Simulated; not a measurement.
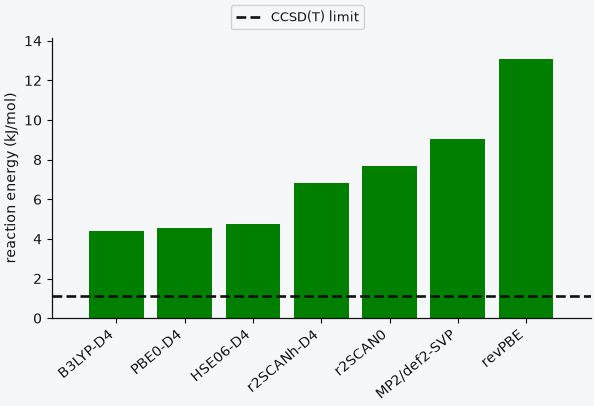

Electronic reaction energy of BF₃ (FB(F)F) + C₂H₆O (CCO) → C₂H₅BF₂O (CCOB(F)F) + HF (F) (SMILES in brackets) at several levels (functionals in def2-TZVPP unless a basis is named), isolated molecules at PBE0-D4 triple-zeta geometries, minima by their frequencies, no zero-point or thermal terms. The line is frozen-core CCSD(T) at the basis limit (MP2 extrapolated from triple and quadruple zeta, plus CCSD(T) less MP2 in a smaller set). No dispersion term is added to r2SCAN0 and revPBE. The distance of MP2/def2-SVP to the limit includes basis error.

### What do zero-point energy and temperature add?

Zero-point change −4.6 kJ/mol; at 298.15 K and 1 bar the CCSD(T) limit plus thermal terms gives an enthalpy of reaction of −0.3 and a free energy of 1.4 kJ/mol (harmonic PBE0-D4 modes, ideal gas).

### Give the values.

```
        level  kJ/mol  less CCSD(T) limit
     B3LYP-D4     4.4                 3.3
      PBE0-D4     4.5                 3.4
     HSE06-D4     4.7                 3.6
   r2SCANh-D4     6.8                 5.7
      r2SCAN0     7.7                 6.5
 MP2/def2-SVP     9.0                 7.9
       revPBE    13.1                11.9
CCSD(T) limit     1.1                 0.0
```

Caveats: one conformer of each flexible molecule.
